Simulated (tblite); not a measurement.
# C6H6ClN3Si: geometry relaxation

- system: C6H6ClN3Si
- method: GFN2-xTB geometry optimisation, gas phase (tblite 0.8.0)

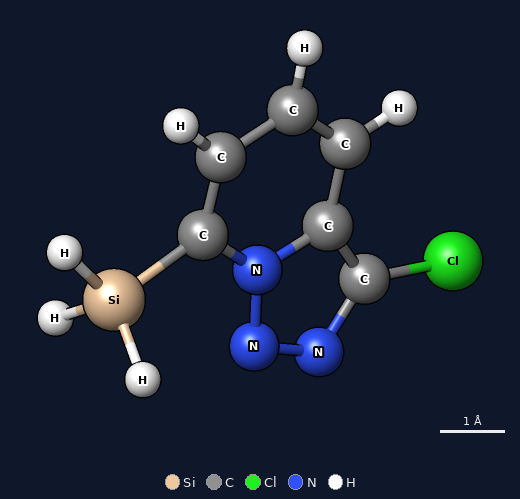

Fig. 1: The input geometry (ball-and-stick view, seen at a tilt).

Input:
```
{"job": {"kind": "relax", "xc": "GFN2-xTB", "basis": "xTB"}, "charge": 0, "multiplicity": 1}
Si    -2.669900    -0.340500    -0.079600
C     -0.944600     0.230300     0.048000
C     -0.573000     1.485700     0.377600
C      0.825300     1.846600     0.449400
C      1.791400     0.931300     0.234900
C      1.423000    -0.400200    -0.108900
C      2.090900    -1.563800    -0.405300
Cl     3.775400    -1.812200    -0.465000
N      1.186000    -2.556700    -0.645600
N     -0.040000    -2.044000    -0.510500
N      0.064800    -0.726600    -0.185700
H     -2.986500    -0.806800    -1.452500
H     -3.587900     0.807800     0.221400
H     -2.971600    -1.399700     0.912100
H     -1.308600     2.285300     0.576200
H      1.075700     2.865700     0.727100
H      2.842700     1.209800     0.296400
```

The first line tells a small driver script what to run in tblite; the rest is the geometry in Å.

Machine: 1 CPU thread, shared host.

Launched with:
```bash
OMP_NUM_THREADS=1 python <driver script> task.json out
```

Output:
```
step      E/eV     max force
  0    -841.47841    2.649
  1    -841.73544    0.837
  2    -841.77997    0.645
  3    -841.81819    0.417
  4    -841.83374    0.380
  5    -841.84323    0.272
  6    -841.84853    0.198
  7    -841.85320    0.169
  8    -841.85668    0.162
  9    -841.85887    0.113
 10    -841.86058    0.118
 11    -841.86251    0.167
 12    -841.86500    0.195
 13    -841.86780    0.136
 14    -841.86999    0.104
 15    -841.87127    0.081
 16    -841.87217    0.104
 17    -841.87312    0.098
 18    -841.87423    0.091
 19    -841.87525    0.080
 20    -841.87600    0.090
 21    -841.87661    0.093
 22    -841.87741    0.093
 23    -841.87851    0.114
 24    -841.87978    0.089
 25    -841.88097    0.092
 26    -841.88198    0.090
 27    -841.88282    0.087
 28    -841.88350    0.074
 29    -841.88405    0.051
 30    -841.88446    0.042
 31    -841.88477    0.042
 32    -841.88496    0.032
 33    -841.88506    0.019
 34    -841.88512    0.016
 35    -841.88516    0.016
 36    -841.88519    0.011
 37    -841.88520    0.008
```

Trajectory as extended XYZ (Å, eV, eV/Å), 13 of the 38 frames kept, from step=0 to step=37:
```
17
Properties=species:S:1:pos:R:3:forces:R:3 step=0 energy=-841.47841
Si   -2.6699   -0.3405   -0.0796   -2.4430  -0.7040  -0.1820
C    -0.9446    0.2303    0.0480    1.8320  -1.1890  -0.1990
C    -0.5730    1.4857    0.3776    1.1020   0.9990   0.0960
C     0.8253    1.8466    0.4494   -1.2160   0.3630   0.3160
C     1.7914    0.9313    0.2349    0.5080  -0.5490  -0.2740
C     1.4230   -0.4002   -0.1089   -0.8890   1.4480   0.3880
C     2.0909   -1.5638   -0.4053   -0.5500  -1.7650  -0.3870
Cl    3.7754   -1.8122   -0.4650   -0.1710   0.0210  -0.0060
N     1.1860   -2.5567   -0.6456   -1.3720   2.1980   0.5520
N    -0.0400   -2.0440   -0.5105    1.6350   0.5910   0.0960
N     0.0648   -0.7266   -0.1857    0.5590  -0.1780  -0.0740
H    -2.9865   -0.8068   -1.4525    0.2240   0.1170   0.3550
H    -3.5879    0.8078    0.2214    0.4630  -0.3030  -0.0920
H    -2.9716   -1.3997    0.9121    0.2230   0.2410  -0.2400
H    -1.3086    2.2853    0.5762    0.4140  -0.8010  -0.1920
H     1.0757    2.8657    0.7271   -0.0280  -0.1950  -0.1060
H     2.8427    1.2098    0.2964   -0.2910  -0.2930  -0.0520
17
Properties=species:S:1:pos:R:3:forces:R:3 step=3 energy=-841.81819
Si   -2.7349   -0.3604   -0.0849    0.3830  -0.0280   0.0070
C    -0.9090    0.1971    0.0453   -0.3780  -0.0220   0.0130
C    -0.5422    1.4804    0.3691   -0.0590  -0.1270  -0.0260
C     0.8122    1.8541    0.4622    0.0120  -0.1130  -0.0090
C     1.7895    0.9323    0.2284    0.2600   0.1530   0.0270
C     1.4216   -0.3744   -0.1018    0.0590   0.2000   0.0400
C     2.0730   -1.5770   -0.4056    0.0410  -0.0310   0.0120
Cl    3.7609   -1.8146   -0.4662   -0.1630  -0.0680  -0.0210
N     1.1555   -2.5121   -0.6343   -0.2050   0.1690   0.0430
N    -0.0283   -2.0020   -0.5026   -0.0530   0.2460   0.0430
N     0.0885   -0.7103   -0.1828   -0.0730   0.0440   0.0160
H    -2.9784   -0.8050   -1.4444    0.0090  -0.0720  -0.1510
H    -3.5690    0.7995    0.2185    0.0390   0.1270   0.0220
H    -2.9633   -1.3957    0.9064    0.0150  -0.1370   0.0900
H    -1.2917    2.2440    0.5659    0.0780  -0.3950  -0.1090
H     1.0750    2.8623    0.7234   -0.0010   0.1550   0.0270
H     2.8335    1.1938    0.2934    0.0370  -0.1000  -0.0240
17
Properties=species:S:1:pos:R:3:forces:R:3 step=6 energy=-841.84853
Si   -2.7262   -0.3694   -0.0863   -0.0250  -0.0710  -0.0180
C    -0.9209    0.1906    0.0463    0.1470   0.0870   0.0080
C    -0.5362    1.4632    0.3642    0.0280   0.0850   0.0590
C     0.8146    1.8530    0.4656    0.0380   0.0600  -0.0240
C     1.8008    0.9434    0.2290    0.0780  -0.0010   0.0260
C     1.4262   -0.3602   -0.0989   -0.0760  -0.0050   0.0010
C     2.0657   -1.5705   -0.4018   -0.1080   0.0320   0.0030
Cl    3.7448   -1.8233   -0.4689   -0.0390  -0.0900  -0.0220
N     1.1372   -2.4957   -0.6301   -0.0180  -0.0060  -0.0040
N    -0.0393   -1.9730   -0.4974   -0.0600  -0.0540  -0.0110
N     0.0898   -0.6946   -0.1788   -0.0480  -0.0020  -0.0010
H    -2.9746   -0.8106   -1.4535    0.0340  -0.0340  -0.0140
H    -3.5574    0.8054    0.2188    0.1240  -0.0320  -0.0150
H    -2.9591   -1.4060    0.9116    0.0320  -0.0490   0.0000
H    -1.2879    2.2059    0.5555   -0.1910   0.0500   0.0070
H     1.0713    2.8693    0.7235   -0.0960  -0.0130  -0.0010
H     2.8443    1.1844    0.2913    0.1800   0.0420   0.0050
17
Properties=species:S:1:pos:R:3:forces:R:3 step=9 energy=-841.85887
Si   -2.7191   -0.3804   -0.0885   -0.0170  -0.0290  -0.0060
C    -0.9176    0.1981    0.0478   -0.0210   0.0180   0.0130
C    -0.5332    1.4691    0.3694   -0.0260   0.0440  -0.0090
C     0.8208    1.8569    0.4638    0.0060   0.0210   0.0210
C     1.8140    0.9486    0.2325   -0.0700   0.0000  -0.0070
C     1.4217   -0.3536   -0.0970    0.0680  -0.0190   0.0080
C     2.0541   -1.5666   -0.4006    0.0110  -0.0490  -0.0170
Cl    3.7316   -1.8380   -0.4727   -0.0550  -0.0600  -0.0140
N     1.1259   -2.4910   -0.6292   -0.0260  -0.0280  -0.0110
N    -0.0501   -1.9675   -0.4965   -0.0060   0.0370   0.0110
N     0.0856   -0.6890   -0.1775    0.0370   0.0340   0.0060
H    -2.9687   -0.8177   -1.4594    0.0470  -0.0250   0.0400
H    -3.5378    0.8043    0.2172    0.0940  -0.0600  -0.0180
H    -2.9533   -1.4167    0.9135    0.0450  -0.0060  -0.0470
H    -1.3066    2.1963    0.5522    0.0140   0.0730   0.0250
H     1.0596    2.8743    0.7242    0.0040   0.0590   0.0080
H     2.8663    1.1850    0.2909   -0.1060  -0.0110  -0.0030
17
Properties=species:S:1:pos:R:3:forces:R:3 step=12 energy=-841.86500
Si   -2.7140   -0.3926   -0.0910    0.1950   0.0120   0.0040
C    -0.9159    0.2065    0.0509   -0.0170  -0.0080  -0.0020
C    -0.5354    1.4800    0.3714   -0.0320  -0.0200  -0.0080
C     0.8218    1.8645    0.4662   -0.1050   0.0110   0.0060
C     1.8117    0.9519    0.2337   -0.0380   0.0070   0.0000
C     1.4261   -0.3534   -0.0950   -0.0690   0.0190  -0.0050
C     2.0468   -1.5722   -0.4025    0.0010  -0.0090   0.0040
Cl    3.7167   -1.8591   -0.4778    0.0680  -0.0710  -0.0180
N     1.1133   -2.4912   -0.6302   -0.0560   0.0450   0.0080
N    -0.0583   -1.9580   -0.4942   -0.0260   0.0380   0.0040
N     0.0880   -0.6804   -0.1754   -0.0300   0.0020   0.0180
H    -2.9567   -0.8275   -1.4579    0.0260  -0.0570  -0.0560
H    -3.5108    0.7953    0.2136   -0.0510   0.0630   0.0170
H    -2.9416   -1.4261    0.9076    0.0250  -0.0720   0.0190
H    -1.3155    2.2038    0.5547    0.1080   0.0310   0.0110
H     1.0533    2.8858    0.7257    0.0530  -0.0190  -0.0090
H     2.8635    1.1847    0.2904   -0.0520   0.0290   0.0090
17
Properties=species:S:1:pos:R:3:forces:R:3 step=15 energy=-841.87127
Si   -2.6915   -0.4058   -0.0938   -0.0710   0.0030  -0.0040
C    -0.9136    0.2163    0.0544    0.0210   0.0140   0.0000
C    -0.5409    1.4911    0.3733    0.0240  -0.0010   0.0210
C     0.8143    1.8737    0.4692    0.0390  -0.0300  -0.0240
C     1.8020    0.9569    0.2353    0.0060  -0.0040   0.0030
C     1.4255   -0.3519   -0.0933   -0.0240   0.0270  -0.0010
C     2.0378   -1.5780   -0.4039   -0.0210   0.0560   0.0170
Cl    3.7057   -1.8927   -0.4862   -0.0180  -0.0270  -0.0070
N     1.0937   -2.4868   -0.6306    0.0040   0.0340   0.0080
N    -0.0725   -1.9433   -0.4913   -0.0280  -0.0180  -0.0040
N     0.0874   -0.6699   -0.1710   -0.0340  -0.0090   0.0020
H    -2.9381   -0.8459   -1.4611    0.0450  -0.0320  -0.0100
H    -3.4844    0.7896    0.2109   -0.0560  -0.0080   0.0020
H    -2.9236   -1.4450    0.9013    0.0420  -0.0270  -0.0070
H    -1.3137    2.2191    0.5598    0.0190   0.0270   0.0030
H     1.0527    2.8956    0.7259    0.0360  -0.0700  -0.0170
H     2.8522    1.1890    0.2912    0.0160   0.0630   0.0190
17
Properties=species:S:1:pos:R:3:forces:R:3 step=18 energy=-841.87423
Si   -2.6907   -0.4092   -0.0951   -0.0520  -0.0020   0.0000
C    -0.9144    0.2214    0.0559   -0.0890   0.0110   0.0130
C    -0.5404    1.4950    0.3765   -0.0120   0.0080  -0.0110
C     0.8147    1.8731    0.4673    0.0200   0.0040   0.0140
C     1.8014    0.9578    0.2359    0.0450  -0.0080  -0.0100
C     1.4210   -0.3484   -0.0930    0.0380  -0.0240   0.0070
C     2.0325   -1.5735   -0.4023    0.0020  -0.0510  -0.0190
Cl    3.6988   -1.9085   -0.4902   -0.0730   0.0230   0.0060
N     1.0868   -2.4808   -0.6297    0.0010  -0.0420  -0.0070
N    -0.0801   -1.9396   -0.4906    0.0380   0.0260   0.0100
N     0.0825   -0.6669   -0.1692    0.0120   0.0370  -0.0060
H    -2.9241   -0.8578   -1.4641    0.0370  -0.0050   0.0280
H    -3.4860    0.7867    0.2105   -0.0480  -0.0510  -0.0100
H    -2.9102   -1.4563    0.8979    0.0340   0.0140  -0.0300
H    -1.3078    2.2289    0.5621   -0.0010   0.0060   0.0040
H     1.0599    2.8899    0.7238    0.0310   0.0520   0.0100
H     2.8493    1.2003    0.2944    0.0180   0.0030   0.0010
17
Properties=species:S:1:pos:R:3:forces:R:3 step=22 energy=-841.87741
Si   -2.6925   -0.4162   -0.0972    0.0550   0.0120   0.0020
C    -0.9221    0.2311    0.0602    0.0920   0.0120  -0.0070
C    -0.5410    1.5035    0.3786    0.0340   0.0250   0.0080
C     0.8181    1.8759    0.4687    0.0090   0.0170   0.0000
C     1.8053    0.9601    0.2359   -0.0160   0.0070   0.0090
C     1.4215   -0.3469   -0.0912   -0.0180   0.0050  -0.0110
C     2.0220   -1.5777   -0.4038   -0.0220   0.0170   0.0090
Cl    3.6797   -1.9283   -0.4952    0.0570   0.0120   0.0020
N     1.0716   -2.4793   -0.6295   -0.0420   0.0210   0.0060
N    -0.0898   -1.9278   -0.4877   -0.0610  -0.0020  -0.0030
N     0.0792   -0.6557   -0.1671    0.0040  -0.0160   0.0080
H    -2.8979   -0.8761   -1.4644    0.0030   0.0010  -0.0150
H    -3.4960    0.7719    0.2073   -0.0790  -0.0380  -0.0090
H    -2.8855   -1.4713    0.8887   -0.0010  -0.0100   0.0170
H    -1.3027    2.2430    0.5662   -0.0060  -0.0010   0.0020
H     1.0718    2.8938    0.7229   -0.0180  -0.0160  -0.0020
H     2.8513    1.2119    0.2976    0.0090  -0.0480  -0.0140
17
Properties=species:S:1:pos:R:3:forces:R:3 step=25 energy=-841.88097
Si   -2.6842   -0.4192   -0.0983   -0.0020  -0.0110  -0.0010
C    -0.9194    0.2452    0.0644    0.0100   0.0460  -0.0080
C    -0.5364    1.5171    0.3806    0.0490   0.0210   0.0350
C     0.8252    1.8825    0.4716    0.0440  -0.0110  -0.0340
C     1.8097    0.9623    0.2366   -0.0210  -0.0380   0.0010
C     1.4215   -0.3461   -0.0909   -0.0400   0.0080  -0.0100
C     2.0079   -1.5851   -0.4060    0.0100   0.0710   0.0270
Cl    3.6675   -1.9398   -0.4984   -0.0160  -0.0060  -0.0020
N     1.0473   -2.4780   -0.6287    0.0360   0.0530   0.0060
N    -0.1079   -1.9139   -0.4842    0.0000  -0.0050   0.0040
N     0.0771   -0.6447   -0.1641   -0.0330   0.0030   0.0110
H    -2.8678   -0.8936   -1.4655    0.0020   0.0320   0.0050
H    -3.5348    0.7427    0.2010    0.0200  -0.0860  -0.0250
H    -2.8581   -1.4862    0.8808    0.0010   0.0230   0.0130
H    -1.2973    2.2572    0.5711    0.0130  -0.0010  -0.0060
H     1.0843    2.9003    0.7229   -0.0220  -0.0370   0.0010
H     2.8583    1.2113    0.2974   -0.0500  -0.0620  -0.0160
17
Properties=species:S:1:pos:R:3:forces:R:3 step=28 energy=-841.88350
Si   -2.6770   -0.4229   -0.0992    0.0070  -0.0370  -0.0060
C    -0.9179    0.2588    0.0662   -0.0720  -0.0170   0.0080
C    -0.5291    1.5276    0.3853   -0.0420  -0.0180  -0.0140
C     0.8333    1.8859    0.4702   -0.0280   0.0070   0.0120
C     1.8103    0.9597    0.2369    0.0080   0.0140  -0.0100
C     1.4161   -0.3441   -0.0914   -0.0130   0.0110   0.0180
C     2.0001   -1.5825   -0.4046    0.0040  -0.0060  -0.0070
Cl    3.6582   -1.9471   -0.5005   -0.0360   0.0080   0.0020
N     1.0359   -2.4714   -0.6275    0.0200  -0.0120   0.0010
N    -0.1186   -1.9055   -0.4816    0.0370   0.0010   0.0020
N     0.0718   -0.6374   -0.1612   -0.0130   0.0100  -0.0120
H    -2.8487   -0.9001   -1.4662    0.0060   0.0270  -0.0120
H    -3.5580    0.7136    0.1938    0.0190  -0.0240  -0.0100
H    -2.8408   -1.4925    0.8781    0.0090   0.0160   0.0220
H    -1.2914    2.2665    0.5736    0.0280   0.0300   0.0060
H     1.0906    2.9013    0.7233    0.0360   0.0290   0.0100
H     2.8582    1.2020    0.2949    0.0300  -0.0380  -0.0090
17
Properties=species:S:1:pos:R:3:forces:R:3 step=31 energy=-841.88477
Si   -2.6720   -0.4317   -0.1011   -0.0180  -0.0180  -0.0050
C    -0.9227    0.2668    0.0689    0.0330  -0.0140   0.0020
C    -0.5287    1.5343    0.3871   -0.0020   0.0050  -0.0080
C     0.8358    1.8899    0.4710   -0.0050   0.0030   0.0090
C     1.8108    0.9610    0.2364   -0.0040   0.0170   0.0030
C     1.4115   -0.3413   -0.0896    0.0030   0.0050  -0.0050
C     1.9929   -1.5809   -0.4043   -0.0140   0.0060   0.0020
Cl    3.6463   -1.9551   -0.5028    0.0230   0.0140   0.0040
N     1.0275   -2.4676   -0.6264   -0.0160  -0.0020   0.0040
N    -0.1250   -1.8983   -0.4795   -0.0280  -0.0120  -0.0080
N     0.0670   -0.6303   -0.1601    0.0060  -0.0150   0.0010
H    -2.8320   -0.9042   -1.4692    0.0010   0.0040  -0.0400
H    -3.5689    0.6907    0.1875   -0.0020   0.0140   0.0010
H    -2.8251   -1.4981    0.8785    0.0040  -0.0180   0.0380
H    -1.2847    2.2786    0.5766    0.0010   0.0250   0.0060
H     1.0990    2.9052    0.7243    0.0050  -0.0120  -0.0020
H     2.8614    1.1930    0.2926    0.0130  -0.0050  -0.0030
17
Properties=species:S:1:pos:R:3:forces:R:3 step=34 energy=-841.88512
Si   -2.6729   -0.4347   -0.1017   -0.0010  -0.0060  -0.0010
C    -0.9228    0.2666    0.0693   -0.0100   0.0110   0.0000
C    -0.5291    1.5349    0.3866    0.0070   0.0040   0.0040
C     0.8358    1.8903    0.4718    0.0090  -0.0060  -0.0040
C     1.8108    0.9618    0.2362    0.0010  -0.0160  -0.0010
C     1.4105   -0.3405   -0.0898    0.0000  -0.0080  -0.0060
C     1.9918   -1.5801   -0.4041    0.0020  -0.0100  -0.0020
Cl    3.6467   -1.9527   -0.5022    0.0000   0.0140   0.0040
N     1.0266   -2.4675   -0.6259   -0.0030  -0.0020  -0.0020
N    -0.1264   -1.8988   -0.4798    0.0020   0.0070   0.0040
N     0.0663   -0.6307   -0.1601   -0.0030   0.0070   0.0040
H    -2.8307   -0.9023   -1.4733    0.0020   0.0040  -0.0060
H    -3.5712    0.6880    0.1864    0.0070   0.0010  -0.0010
H    -2.8234   -1.4988    0.8831    0.0050  -0.0010   0.0070
H    -1.2829    2.2821    0.5774    0.0020  -0.0050  -0.0030
H     1.1011    2.9049    0.7247   -0.0050  -0.0020   0.0020
H     2.8630    1.1896    0.2915   -0.0120   0.0080   0.0000
17
Properties=species:S:1:pos:R:3:forces:R:3 step=37 energy=-841.88520
Si   -2.6731   -0.4362   -0.1020    0.0070   0.0020   0.0000
C    -0.9234    0.2675    0.0694   -0.0010  -0.0040  -0.0010
C    -0.5286    1.5355    0.3869   -0.0040  -0.0050   0.0000
C     0.8364    1.8898    0.4716   -0.0050  -0.0020   0.0000
C     1.8108    0.9607    0.2361    0.0010   0.0020  -0.0010
C     1.4102   -0.3411   -0.0904   -0.0020   0.0000   0.0030
C     1.9913   -1.5808   -0.4042   -0.0040  -0.0010  -0.0020
Cl    3.6467   -1.9509   -0.5017   -0.0020   0.0080   0.0020
N     1.0256   -2.4676   -0.6259   -0.0040  -0.0020   0.0000
N    -0.1271   -1.8981   -0.4795   -0.0030  -0.0010   0.0020
N     0.0658   -0.6301   -0.1597   -0.0010  -0.0010  -0.0030
H    -2.8299   -0.9017   -1.4750    0.0030   0.0030   0.0060
H    -3.5706    0.6873    0.1860    0.0050  -0.0030  -0.0020
H    -2.8223   -1.4992    0.8849    0.0040   0.0050  -0.0040
H    -1.2823    2.2827    0.5774    0.0020   0.0000  -0.0010
H     1.1011    2.9045    0.7249    0.0020  -0.0030   0.0010
H     2.8623    1.1896    0.2912    0.0030   0.0040   0.0000
```

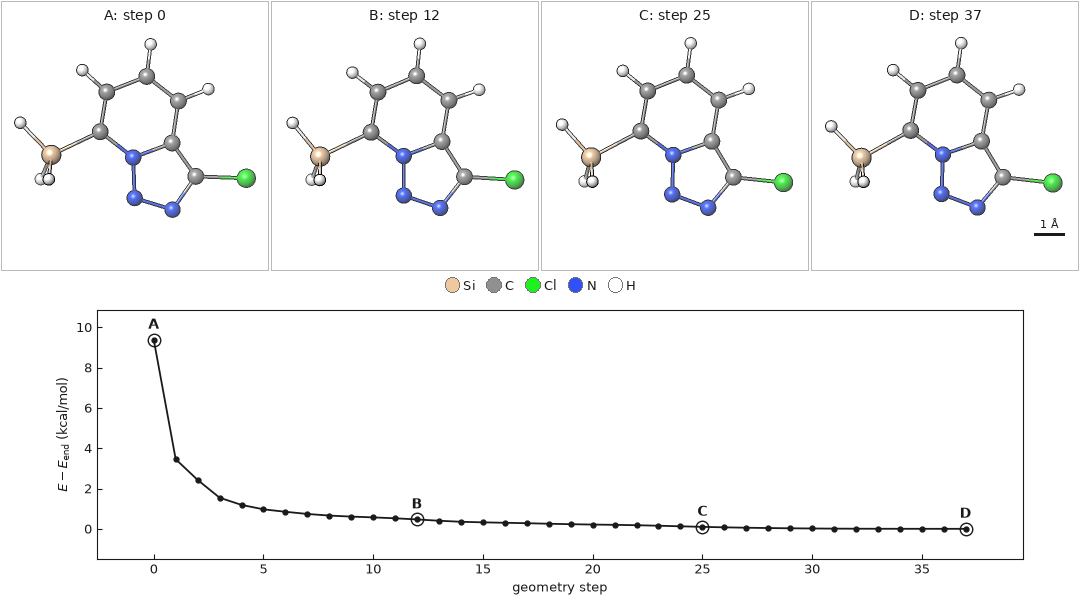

Fig. 2: Frames of the relaxation (ball-and-stick view, seen on its broad side) above the curves, on which the letters mark them (steps are counted from 0).

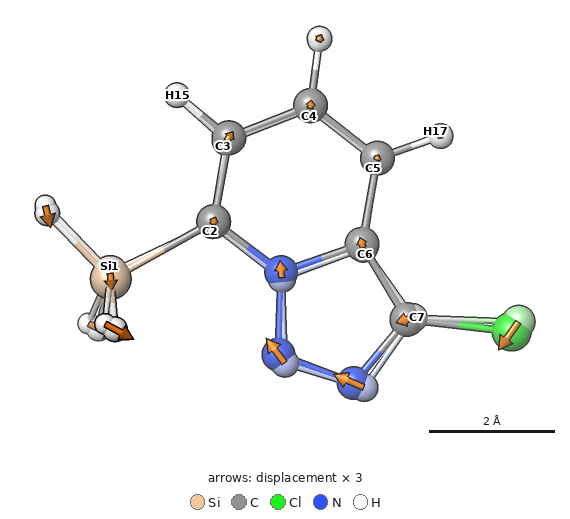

Fig. 3: Start (faint) and end (solid) with the displacements as orange arrows, magnified 3 times (ball-and-stick view, seen on its broad side). The two geometries are laid on each other by the best rigid fit. Cl8 moves most after the best rigid fit: 0.19 Å. By element the largest moves are Cl 0.19 Å, H 0.18 Å, N 0.18 Å, C 0.10 Å, Si 0.10 Å. Among the contacts that change: Si1–C2 1.822 → 1.894 Å, C2–N11 1.410 → 1.355 Å, N9–N10 1.336 → 1.294 Å, N10–N11 1.361 → 1.322 Å. Among the angles that change: C2–N11–N10 129.9° → 124.7°, Si1–C2–C3 124.7° → 129.3°, H12–Si1–H13 107.2° → 111.3°. After 37 geometry steps the energy has fallen by 9.38 kcal/mol. The largest force component goes from 2.4 to 0.008 eV/Å. (Atoms are counted from 1 in the order of the input.)

Summary:

| quantity | value |
| --- | --- |
| outcome | converged |
| total energy | −841.8852 eV |
| peak memory | 0.18 GiB |

Cost: the GFN2-xTB geometry optimisation behind this (17 atoms in its input) took 0.4 s of wall time on one thread of Arm Neoverse V1. The machine was shared, so the time is rough.
